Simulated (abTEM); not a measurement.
# Atom columns of Ti₃Sn along [001]: a STEM simulation

Ti₃Sn in the cubic space group Pm3̄m, with a = 4.165 Å. Multislice simulation (abTEM) with 200 keV electrons focused to a probe of 18 mrad half-angle, through 17 Å of crystal along [001], averaged over 2 snapshots of vibrating atoms. The potential is that of free atoms plus the change by bonding from a PBE density from GPAW (a 450 eV cutoff and 6 × 6 × 6 k-points). The annular bright-field detector collects from 9 to 18 mrad.

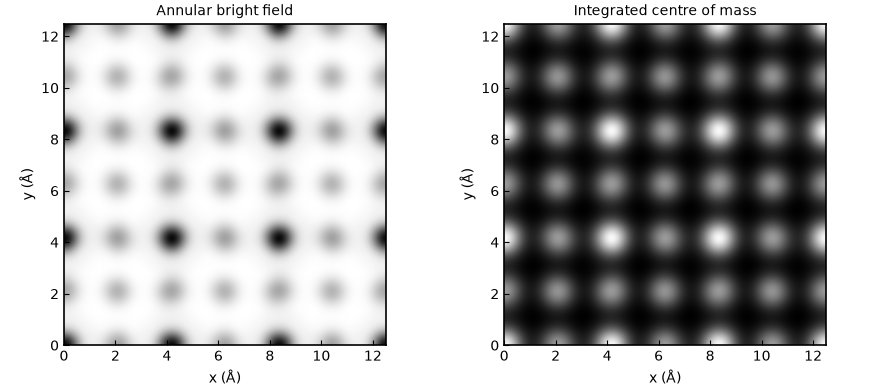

The right picture shows the integrated centre-of-mass signal, which is built from the deflection of the beam.

## Questions

1. The picture is made of Sn and Ti columns. Which are the darkest spots in the annular bright field?
2. How far apart are neighbouring Sn columns in a horizontal row?

## Answers

1. The Sn columns, 35 % under the open gap; the others are 13 % under it at most.
2. 4.17 Å.

The run says nothing on whether this crystal structure is the stable one.

The run (abTEM, STEM image, Ti3Sn) took 11 s on 1 thread of Arm Neoverse N1, shared host.
